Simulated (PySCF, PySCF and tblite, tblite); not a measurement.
**Piperidine (C₅H₁₁N): conformers and averaged spectra**

Aim: find the conformers of Piperidine (C₅H₁₁N) (`C1CCNCC1`), weigh them, and average their properties.

Computed with tblite 0.8.0 (tight binding) and PySCF 2.14.0 (DFT, with response routines of our own); each step states its level. Atoms count from 0 throughout.

## (1) The starting structure

17 atoms, charge 0, multiplicity 1; geometry from: MMFF94s geometry.

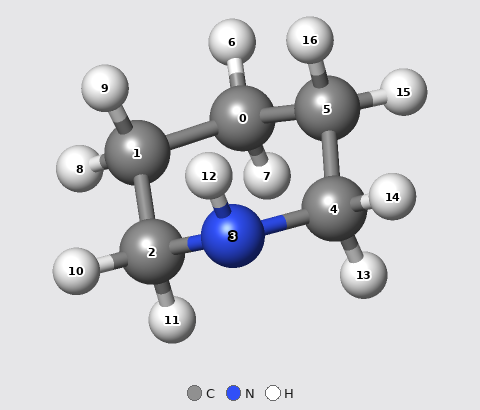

The starting geometry (carbon grey, nitrogen blue, hydrogen white), atoms numbered.

## (2) GFN2-xTB relaxation, conformer 1

What the job is given:

```
{"job": {"xc": "GFN2-xTB", "basis": "xTB", "kind": "relax"}, "charge": 0, "multiplicity": 1}
C     -0.334700     1.087100    -0.710700
C     -1.368900     0.292200     0.082200
C     -0.923600    -1.174900     0.236100
N      0.403000    -1.282800     0.812400
C      1.396700    -0.585200     0.016800
C      1.054300     0.898200    -0.142900
H     -0.610000     2.155400    -0.707400
H     -0.353900     0.763900    -1.751300
H     -2.338000     0.336800    -0.396300
H     -1.483300     0.734000     1.091800
H     -1.650800    -1.704000     0.869200
H     -0.957700    -1.673700    -0.741900
H      0.384800    -0.879000     1.765300
H      1.480700    -1.058200    -0.979200
H      2.376200    -0.677700     0.486900
H      1.790700     1.384500    -0.781700
H      1.127400     1.395500     0.840900
```

Command:

```sh
$ OMP_NUM_THREADS=1 python ens_run.py task.json out
```

The driver reads the study from task.json and runs its stages one after another.

Log:

```text
step      E/eV     max force
  0    -523.60070    0.692
  1    -523.62535    0.336
  2    -523.63382    0.246
  3    -523.64406    0.132
  4    -523.64629    0.106
  5    -523.64833    0.115
  6    -523.64976    0.102
  7    -523.65106    0.087
  8    -523.65182    0.067
  9    -523.65244    0.068
 10    -523.65311    0.075
 11    -523.65396    0.090
 12    -523.65483    0.087
 13    -523.65551    0.061
 14    -523.65593    0.043
 15    -523.65621    0.034
 16    -523.65621    0.034
 17    -523.65633    0.032
 18    -523.65657    0.028
 19    -523.65668    0.031
 20    -523.65692    0.033
 21    -523.65707    0.032
 22    -523.65721    0.026
 23    -523.65735    0.030
 24    -523.65752    0.031
 25    -523.65769    0.030
 26    -523.65785    0.031
 27    -523.65800    0.026
 28    -523.65813    0.026
 29    -523.65822    0.019
 30    -523.65828    0.018
 31    -523.65834    0.018
 32    -523.65840    0.022
 33    -523.65846    0.021
 34    -523.65850    0.015
 35    -523.65853    0.015
 36    -523.65855    0.012
 37    -523.65857    0.013
 38    -523.65860    0.011
 39    -523.65861    0.010
 40    -523.65862    0.006
 41    -523.65863    0.004
 42    -523.65863    0.002
```

Hardware: 1 thread of Arm Neoverse V2, shared host.

The energy fell by 0.058 eV, and the atoms moved 0.05 Å (root mean square).

**GFN2-xTB relaxation, conformer 2**

What the job is given:

```
{"job": {"xc": "GFN2-xTB", "basis": "xTB", "kind": "relax"}, "charge": 0, "multiplicity": 1}
C     -0.337400     1.314500     0.038300
C      1.072200     0.815400     0.242500
C      1.372100    -0.420900    -0.606400
N      0.383900    -1.471600    -0.379000
C     -0.979500    -1.025300    -0.639300
C     -1.355100     0.181600     0.211300
H     -0.437200     1.737200    -0.975100
H     -0.560600     2.131800     0.747500
H      1.224400     0.555000     1.311900
H      1.788300     1.604900     0.018800
H      1.364900    -0.144200    -1.673300
H      2.358900    -0.800300    -0.371000
H      0.595400    -2.274700    -0.958600
H     -1.670500    -1.843400    -0.439100
H     -1.087900    -0.768900    -1.708400
H     -1.385900    -0.114600     1.281900
H     -2.353000     0.535500    -0.047900
```

Log:

```text
step      E/eV     max force
  0    -523.51794    1.003
  1    -523.55262    0.288
  2    -523.55926    0.212
  3    -523.56952    0.215
  4    -523.57330    0.264
  5    -523.57838    0.202
  6    -523.58067    0.143
  7    -523.58238    0.113
  8    -523.58383    0.125
  9    -523.58568    0.160
 10    -523.58774    0.136
 11    -523.58986    0.111
 12    -523.59154    0.082
 13    -523.59262    0.084
 14    -523.59328    0.067
 15    -523.59380    0.051
 16    -523.59428    0.051
 17    -523.59473    0.069
 18    -523.59511    0.056
 19    -523.59539    0.032
 20    -523.59539    0.032
 21    -523.59550    0.029
 22    -523.59568    0.020
 23    -523.59573    0.021
 24    -523.59583    0.014
 25    -523.59587    0.017
 26    -523.59592    0.015
 27    -523.59596    0.014
 28    -523.59600    0.016
 29    -523.59602    0.012
 30    -523.59604    0.011
 31    -523.59605    0.009
 32    -523.59606    0.009
 33    -523.59606    0.010
 34    -523.59607    0.008
 35    -523.59608    0.007
 36    -523.59609    0.007
 37    -523.59610    0.008
 38    -523.59611    0.009
 39    -523.59612    0.008
 40    -523.59612    0.006
 41    -523.59613    0.006
 42    -523.59613    0.006
 43    -523.59614    0.005
 44    -523.59614    0.004
```

Hardware: 1 thread of Arm Neoverse V2, shared host.

Relaxing gained 0.078 eV and moved the atoms by 0.06 Å on average (rms).

## (3) DFT optimisation, start 1: PBE0-D3(BJ)/def2-SVP

What the job is given:

```
{"job": {"kind": "geom", "xc": "PBE0", "basis": "def2-SVP", "d3": "d3bj", "grid": 1, "maxiter": 40}, "charge": 0, "multiplicity": 1}
C     -0.341546     1.077195    -0.733633
C     -1.364396     0.309597     0.102176
C     -0.927269    -1.154170     0.236316
N      0.403793    -1.301100     0.796162
C      1.386599    -0.569045     0.018400
C      1.050889     0.920297    -0.125062
H     -0.613792     2.133811    -0.787372
H     -0.336575     0.678648    -1.751190
H     -2.351315     0.362304    -0.360632
H     -1.432695     0.758359     1.097277
H     -1.627083    -1.705937     0.869004
H     -0.917722    -1.623445    -0.752600
H      0.404889    -0.950097     1.750719
H      1.426066    -1.030700    -0.973344
H      2.362536    -0.697126     0.493241
H      1.797791     1.411547    -0.750883
H      1.072833     1.391892     0.861511
```

Log:

```text
step      E/eV     max force
  0     -6841.87012   0.7657
  1     -6841.91271   0.1904
  2     -6841.91407   0.0139
```

Wall time 22 s (1 thread of Arm Neoverse V2, shared host); peak memory 0.56 GiB.

Gain 0.044 eV; displacement 0.03 Å root mean square.

## (4) DFT optimisation, start 2: PBE0-D3(BJ)/def2-SVP

What the job is given:

```
{"job": {"kind": "geom", "xc": "PBE0", "basis": "def2-SVP", "d3": "d3bj", "grid": 1, "maxiter": 40}, "charge": 0, "multiplicity": 1}
C     -0.343606     1.316327     0.013713
C      1.070649     0.802727     0.265789
C      1.348864    -0.405596    -0.624779
N      0.372872    -1.440146    -0.337143
C     -0.973118    -1.004566    -0.659864
C     -1.339436     0.180899     0.229529
H     -0.421559     1.678617    -1.014794
H     -0.568528     2.149673     0.681931
H      1.164239     0.496065     1.308356
H      1.804687     1.585342     0.066202
H      1.318559    -0.087159    -1.684061
H      2.344836    -0.805024    -0.417372
H      0.598960    -2.286469    -0.850133
H     -1.656999    -1.837465    -0.478036
H     -1.070523    -0.703143    -1.720071
H     -1.302449    -0.140291     1.271267
H     -2.354447     0.512241     0.003582
```

Log:

```text
step      E/eV     max force
  0     -6841.90715   0.7024
  1     -6841.94118   0.1592
  2     -6841.94281   0.0210
```

Wall time 21 s (1 thread of Arm Neoverse V2, shared host); peak memory 0.55 GiB.

Relaxing gained 0.036 eV and moved the atoms by 0.03 Å on average (rms).

## (5) Shieldings, conformer 1: PBE0/pcSseg-1 in chloroform

What the job is given:

```
{"job": {"xc": "PBE0", "basis": "pcSseg-1", "solvent": "chloroform", "kind": "nmr", "pop": true}, "charge": 0, "multiplicity": 1}
C     -0.343062     1.086135    -0.724390
C     -1.370282     0.305036     0.090462
C     -0.934437    -1.151899     0.250411
N      0.405303    -1.311333     0.784066
C      1.394302    -0.563120     0.031078
C      1.056002     0.918454    -0.137933
H     -0.617985     2.151897    -0.783349
H     -0.345222     0.707540    -1.763357
H     -2.367230     0.358842    -0.378758
H     -1.469529     0.762776     1.092218
H     -1.641498    -1.704892     0.890029
H     -0.964069    -1.645605    -0.739344
H      0.421631    -1.013114     1.757869
H      1.479006    -1.028095    -0.969334
H      2.378296    -0.688354     0.511653
H      1.810030     1.415302    -0.771611
H      1.101749     1.412459     0.850381
```

Log:

```text
coarse grid: 13312 points
cycle   1  E = -251.4977428027  dE =  5.845e-01  |g| = 3.781e-01  |ddm| = 3.481e+00
cycle   2  E = -251.4913657221  dE =  6.377e-03  |g| = 4.281e-01  |ddm| = 7.648e-01
cycle   3  E = -251.5364019351  dE = -4.504e-02  |g| = 4.606e-02  |ddm| = 4.116e-01
cycle   4  E = -251.5367990767  dE = -3.971e-04  |g| = 9.922e-03  |ddm| = 4.290e-02
cycle   5  E = -251.5368118023  dE = -1.273e-05  |g| = 6.640e-03  |ddm| = 1.409e-02
cycle   6  E = -251.5368212268  dE = -9.424e-06  |g| = 5.014e-04  |ddm| = 5.325e-03
final grid: 126128 points
cycle   7  E = -251.5717328097  dE = -4.094e-05  |g| = 8.391e-03  |ddm| = 3.103e-02
cycle   8  E = -251.5717243067  dE =  8.503e-06  |g| = 1.035e-02  |ddm| = 1.652e-02
cycle   9  E = -251.5717511132  dE = -2.681e-05  |g| = 4.106e-04  |ddm| = 8.841e-03
cycle  10  E = -251.5717511461  dE = -3.288e-08  |g| = 1.050e-04  |ddm| = 4.392e-04
cycle  11  E = -251.5717511475  dE = -1.496e-09  |g| = 6.354e-05  |ddm| = 1.146e-04
cycle  12  E = -251.5717511483  dE = -7.995e-10  |g| = 5.384e-06  |ddm| = 5.036e-05
converged SCF energy = -251.5717511483

GIAO shielding tensors (ppm)
atom      isotropic    diamagn.    paramagn.     s11        s22        s33       span
  0 C      157.349     246.424     -89.075    152.016    157.875    162.156     10.140
  1 C      154.275     247.818     -93.543    142.234    155.924    164.667     22.434
  2 C      135.749     244.057    -108.309    120.951    131.603    154.693     33.742
  3 N      215.390     320.755    -105.365    188.460    198.345    259.365     70.905
  4 C      135.750     244.057    -108.306    120.959    131.604    154.689     33.729
  5 C      154.271     247.821     -93.550    142.217    155.920    164.676     22.459
  6 H       29.563      29.603      -0.040     24.926     27.311     36.452     11.526
  7 H       29.866      30.449      -0.583     26.530     27.953     35.117      8.586
  8 H       29.960      29.691       0.268     25.970     27.436     36.473     10.503
  9 H       30.140      30.731      -0.591     26.790     28.270     35.360      8.570
 10 H       28.392      28.685      -0.293     23.408     27.252     34.517     11.109
 11 H       28.774      29.484      -0.710     24.156     28.041     34.125      9.969
 12 H       31.143      32.902      -1.759     24.166     29.465     39.798     15.633
 13 H       28.774      29.484      -0.710     24.156     28.040     34.125      9.969
 14 H       28.392      28.686      -0.294     23.408     27.252     34.517     11.109
 15 H       29.960      29.692       0.267     25.970     27.437     36.473     10.503
 16 H       30.140      30.733      -0.593     26.791     28.270     35.358      8.567
```

Wall time 17 s (1 thread of Arm Neoverse V2, shared host); peak memory 0.94 GiB.

In short: HOMO -6.19 eV, LUMO 1.57 eV; dipole 1.40 D.

## (6) Single-point energy, conformer 1: PBE0/def2-TZVP in chloroform

The job, as its differences from that of step 5:

```diff
@@ -1,2 +1,2 @@
-{"job": {"xc": "PBE0", "basis": "pcSseg-1", "solvent": "chloroform", "kind": "nmr", "pop": true}, "charge": 0, "multiplicity": 1}
+{"job": {"xc": "PBE0", "basis": "def2-TZVP", "solvent": "chloroform", "kind": "sp"}, "charge": 0, "multiplicity": 1}
 C     -0.343062     1.086135    -0.724390
```

Log:

```text
coarse grid: 13312 points
cycle   1  E = -251.6649755645  dE =  5.719e-01  |g| = 4.015e-01  |ddm| = 2.808e+00
cycle   2  E = -251.6519701155  dE =  1.301e-02  |g| = 4.780e-01  |ddm| = 1.203e+00
cycle   3  E = -251.7077737086  dE = -5.580e-02  |g| = 5.168e-02  |ddm| = 7.319e-01
cycle   4  E = -251.7082813692  dE = -5.077e-04  |g| = 1.559e-02  |ddm| = 6.677e-02
cycle   5  E = -251.7083212041  dE = -3.983e-05  |g| = 8.112e-03  |ddm| = 2.181e-02
cycle   6  E = -251.7083352042  dE = -1.400e-05  |g| = 7.182e-04  |ddm| = 7.441e-03
cycle   7  E = -251.7083353019  dE = -9.769e-08  |g| = 3.309e-04  |ddm| = 8.919e-04
final grid: 126128 points
cycle   8  E = -251.6932398599  dE = -9.231e-05  |g| = 8.171e-03  |ddm| = 8.970e-02
cycle   9  E = -251.6932313089  dE =  8.551e-06  |g| = 1.006e-02  |ddm| = 2.305e-02
cycle  10  E = -251.6932562841  dE = -2.498e-05  |g| = 6.400e-04  |ddm| = 1.174e-02
cycle  11  E = -251.6932563668  dE = -8.268e-08  |g| = 1.960e-04  |ddm| = 9.600e-04
cycle  12  E = -251.6932563727  dE = -5.885e-09  |g| = 1.027e-04  |ddm| = 2.511e-04
cycle  13  E = -251.6932563748  dE = -2.130e-09  |g| = 6.054e-06  |ddm| = 1.152e-04
cycle  14  E = -251.6932563748  dE = -7.674e-12  |g| = 3.037e-06  |ddm| = 1.455e-05
converged SCF energy = -251.6932563748
```

It took 18 s on 1 thread of Arm Neoverse V2, shared host; peak memory 0.96 GiB.

This run: HOMO -6.19 eV, LUMO 1.30 eV; dipole 1.42 D.

## (7) Shieldings, conformer 2: PBE0/pcSseg-1 in chloroform

What the job is given:

```
{"job": {"xc": "PBE0", "basis": "pcSseg-1", "solvent": "chloroform", "kind": "nmr", "pop": false}, "charge": 0, "multiplicity": 1}
C     -0.342506     1.311034     0.034066
C      1.080490     0.806432     0.252342
C      1.356953    -0.411414    -0.618769
N      0.372731    -1.439026    -0.351674
C     -0.977546    -1.013615    -0.654203
C     -1.349304     0.179501     0.215668
H     -0.430146     1.710613    -0.993131
H     -0.568690     2.148136     0.714371
H      1.210210     0.515832     1.308746
H      1.815084     1.599490     0.037768
H      1.359580    -0.088273    -1.687352
H      2.360933    -0.812316    -0.405402
H      0.600513    -2.292913    -0.852068
H     -1.667976    -1.851641    -0.466430
H     -1.105783    -0.724135    -1.724722
H     -1.351997    -0.145371     1.270059
H     -2.369545     0.519695    -0.025151
```

Log:

```text
coarse grid: 13312 points
cycle   1  E = -251.4976548049  dE =  6.045e-01  |g| = 3.838e-01  |ddm| = 3.504e+00
cycle   2  E = -251.4851462372  dE =  1.251e-02  |g| = 4.625e-01  |ddm| = 7.868e-01
cycle   3  E = -251.5373676356  dE = -5.222e-02  |g| = 4.245e-02  |ddm| = 4.383e-01
cycle   4  E = -251.5376797626  dE = -3.121e-04  |g| = 1.378e-02  |ddm| = 4.030e-02
cycle   5  E = -251.5377110722  dE = -3.131e-05  |g| = 6.988e-03  |ddm| = 1.655e-02
cycle   6  E = -251.5377213281  dE = -1.026e-05  |g| = 5.022e-04  |ddm| = 5.682e-03
cycle   7  E = -251.5377213790  dE = -5.086e-08  |g| = 2.138e-04  |ddm| = 6.077e-04
final grid: 126128 points
cycle   8  E = -251.5722925729  dE = -3.714e-05  |g| = 8.273e-03  |ddm| = 2.685e-02
cycle   9  E = -251.5722828059  dE =  9.767e-06  |g| = 1.054e-02  |ddm| = 1.648e-02
cycle  10  E = -251.5723102919  dE = -2.749e-05  |g| = 4.900e-04  |ddm| = 9.018e-03
cycle  11  E = -251.5723103346  dE = -4.270e-08  |g| = 1.918e-04  |ddm| = 5.166e-04
cycle  12  E = -251.5723103414  dE = -6.806e-09  |g| = 5.414e-05  |ddm| = 1.783e-04
cycle  13  E = -251.5723103421  dE = -6.152e-10  |g| = 3.084e-06  |ddm| = 5.676e-05
converged SCF energy = -251.5723103421

GIAO shielding tensors (ppm)
atom      isotropic    diamagn.    paramagn.     s11        s22        s33       span
  0 C      157.059     246.301     -89.242    151.498    157.534    162.145     10.647
  1 C      155.711     245.854     -90.143    147.928    157.069    162.137     14.210
  2 C      135.424     244.767    -109.342    116.440    135.566    154.267     37.827
  3 N      211.232     318.890    -107.657    192.437    198.111    243.149     50.713
  4 C      135.425     244.763    -109.338    116.441    135.577    154.256     37.815
  5 C      155.705     245.845     -90.141    147.911    157.076    162.128     14.217
  6 H       30.184      30.228      -0.044     26.786     28.122     35.643      8.857
  7 H       29.662      29.339       0.323     25.114     27.315     36.559     11.446
  8 H       29.900      29.876       0.024     26.277     27.765     35.658      9.381
  9 H       29.909      29.170       0.738     25.527     27.470     36.729     11.202
 10 H       28.811      29.575      -0.764     24.199     27.752     34.482     10.283
 11 H       28.389      28.708      -0.318     24.077     26.682     34.410     10.333
 12 H       30.492      30.966      -0.474     21.595     28.606     41.275     19.679
 13 H       28.389      28.696      -0.308     24.076     26.681     34.409     10.334
 14 H       28.812      29.569      -0.757     24.200     27.752     34.482     10.282
 15 H       29.901      29.870       0.031     26.279     27.765     35.658      9.380
 16 H       29.909      29.159       0.749     25.527     27.471     36.728     11.201
```

It took 16 s on 1 thread of Arm Neoverse V2, shared host; peak memory 0.89 GiB.

This run: HOMO -6.33 eV, LUMO 1.56 eV; dipole 1.07 D.

## (8) Single-point energy, conformer 2: PBE0/def2-TZVP in chloroform

The job, as its differences from that of step 7:

```diff
@@ -1,2 +1,2 @@
-{"job": {"xc": "PBE0", "basis": "pcSseg-1", "solvent": "chloroform", "kind": "nmr", "pop": false}, "charge": 0, "multiplicity": 1}
+{"job": {"xc": "PBE0", "basis": "def2-TZVP", "solvent": "chloroform", "kind": "sp"}, "charge": 0, "multiplicity": 1}
 C     -0.342506     1.311034     0.034066
```

Log:

```text
coarse grid: 13312 points
cycle   1  E = -251.6648254777  dE =  5.920e-01  |g| = 4.080e-01  |ddm| = 2.814e+00
cycle   2  E = -251.6443254378  dE =  2.050e-02  |g| = 5.152e-01  |ddm| = 9.721e-01
cycle   3  E = -251.7087923459  dE = -6.447e-02  |g| = 4.878e-02  |ddm| = 5.882e-01
cycle   4  E = -251.7092012960  dE = -4.090e-04  |g| = 1.997e-02  |ddm| = 5.257e-02
cycle   5  E = -251.7092743015  dE = -7.301e-05  |g| = 8.050e-03  |ddm| = 2.435e-02
cycle   6  E = -251.7092878778  dE = -1.358e-05  |g| = 7.068e-04  |ddm| = 6.570e-03
cycle   7  E = -251.7092879767  dE = -9.885e-08  |g| = 3.264e-04  |ddm| = 7.813e-04
final grid: 126128 points
cycle   8  E = -251.6939205623  dE = -8.535e-05  |g| = 8.242e-03  |ddm| = 8.322e-02
cycle   9  E = -251.6939106140  dE =  9.948e-06  |g| = 1.041e-02  |ddm| = 1.820e-02
cycle  10  E = -251.6939371830  dE = -2.657e-05  |g| = 7.540e-04  |ddm| = 9.684e-03
cycle  11  E = -251.6939372901  dE = -1.072e-07  |g| = 2.633e-04  |ddm| = 8.952e-04
cycle  12  E = -251.6939373024  dE = -1.222e-08  |g| = 9.566e-05  |ddm| = 2.787e-04
cycle  13  E = -251.6939373043  dE = -1.922e-09  |g| = 5.059e-06  |ddm| = 9.993e-05
cycle  14  E = -251.6939373043  dE = -6.708e-12  |g| = 1.563e-06  |ddm| = 1.144e-05
converged SCF energy = -251.6939373043
```

It took 18 s on 1 thread of Arm Neoverse V2, shared host; peak memory 0.98 GiB.

Key values: HOMO -6.35 eV, LUMO 1.27 eV; dipole 1.03 D.

(Part 1 of 2 ends here.)
